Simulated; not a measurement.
```sh
dft run in.yaml --threads 2 --pin off --events-out ev --progress --plain --max-ram 4352MiB
```

```yaml
crystal:
  periodic: [false, false, false]
  atoms:
    - {symbol: C, position_ang: [-0.424748, 2.003107, -1.136127]}
    - {symbol: Si, position_ang: [-0.650924, 0.337002, -1.163489]}
    - {symbol: N, position_ang: [0.184082, -0.265223, 0.358777]}
    - {symbol: C, position_ang: [0.251865, -1.481588, 0.740204]}
    - {symbol: H, position_ang: [-0.554578, 2.991799, -1.560092]}
    - {symbol: H, position_ang: [0.635693, 0.421884, 0.958133]}
    - {symbol: H, position_ang: [0.769280, -1.743155, 1.659286]}
    - {symbol: H, position_ang: [-0.210671, -2.263835, 0.143298]}
basis:
  gaussian: {orbitals: def2-TZVPP}
total_charge: 1
hamiltonian: {xc: pbe, dispersion: d4}
```

Describe the molecule in this file.

The species is C₂H₄NSi⁺. As SMILES it reads `C#[Si][NH+]=C`. It has no ring. Among its groups: Si–N bond. The point group is Cs. All atoms lie on one plane. Coordination: 1 C bent; 1 Si bent; 1 N trigonal planar; 1 C trigonal planar.

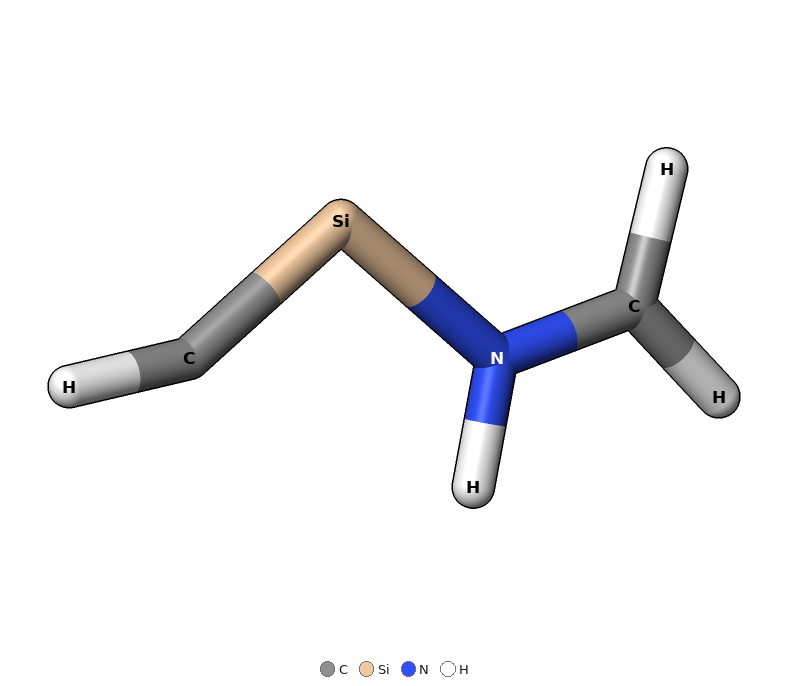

Time and hardware: the PBE-D4/def2-TZVPP run behind this (8 atoms in its input) took 2.2 s (wall time) on 2 threads of Arm Neoverse V1. The host was shared, so the time is rough. The program was a development build.
